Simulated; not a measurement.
# Cs on the Nb(110) surface

Cs atoms on one face of a Nb(110) slab of four planes, one for every four atoms of the outermost plane. The atoms were relaxed with PBE. Deeper planes are drawn paler.

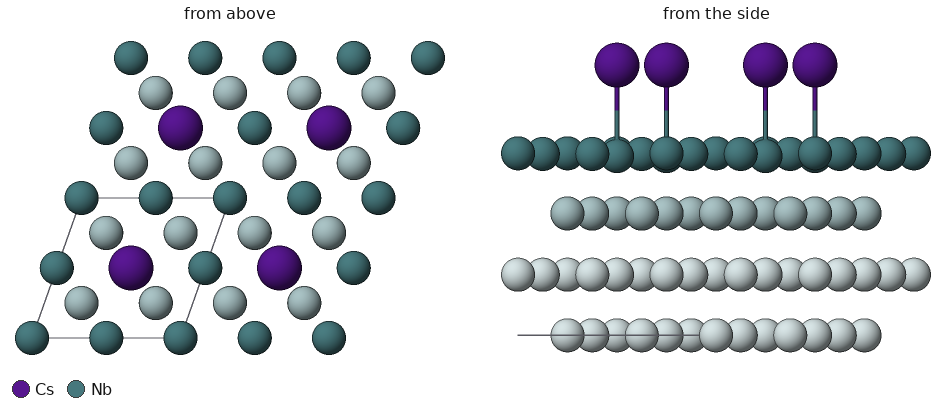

Each Cs sits on top of one atom, 3.44 Å above the outermost plane of Nb, with Cs–Nb distances of 3.50 Å. Whether another site would be lower in energy isn't told by this run.

Cost of the run (relaxation of atoms and DOS, PBE, CsNb16, 17 atoms, k-mesh 6×6×1, cutoff 420 eV): 30 min of wall time on 4 threads of Arm Neoverse N1, shared host.
